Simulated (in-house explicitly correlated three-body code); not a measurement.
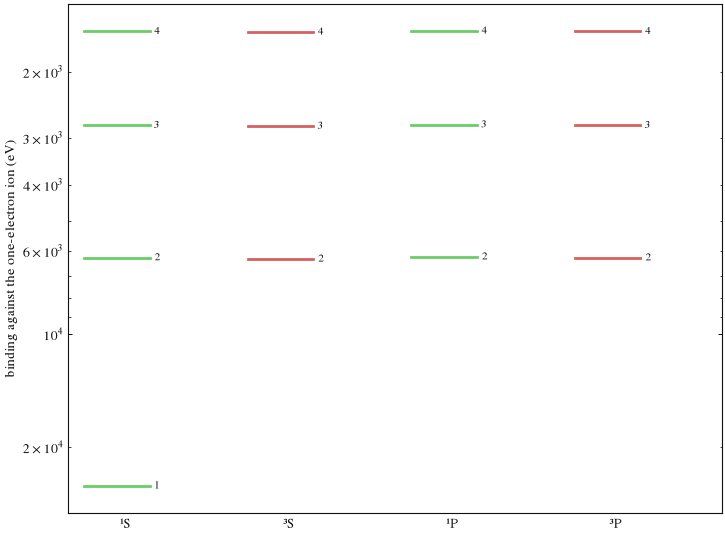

Two electrons around a point charge Z = 43.769. Computed variationally in 260 exponentially correlated functions with an in-house code, non-relativistic, converged to about 10⁻⁸ of the energy. The plot shows the bound S and P states that converged, by term and principal number n, on a logarithmic scale of binding.

**Describe the level scheme.**

The ground state is bound by 25.32 keV. The n = 2 states drawn run, from the deepest, 2 ³S (6294 eV), 2 ³P (6249 eV), 2 ¹S (6243 eV), 2 ¹P (6211 eV). Exchange puts 2 ³S below 2 ¹S by 50.5 eV and 2 ³P below 2 ¹P by 38.4 eV. Quantum defects n − (Z − 1)/√(2 E(binding)): 2 ³S 0.011, 2 ³P 0.004, 2 ¹S 0.003, 2 ¹P −0.002.

Timing: the calculation behind this took 19 s (wall time) on one thread of AMD EPYC 9R14 (Zen 4). The host was shared with other jobs, which can slow a run.
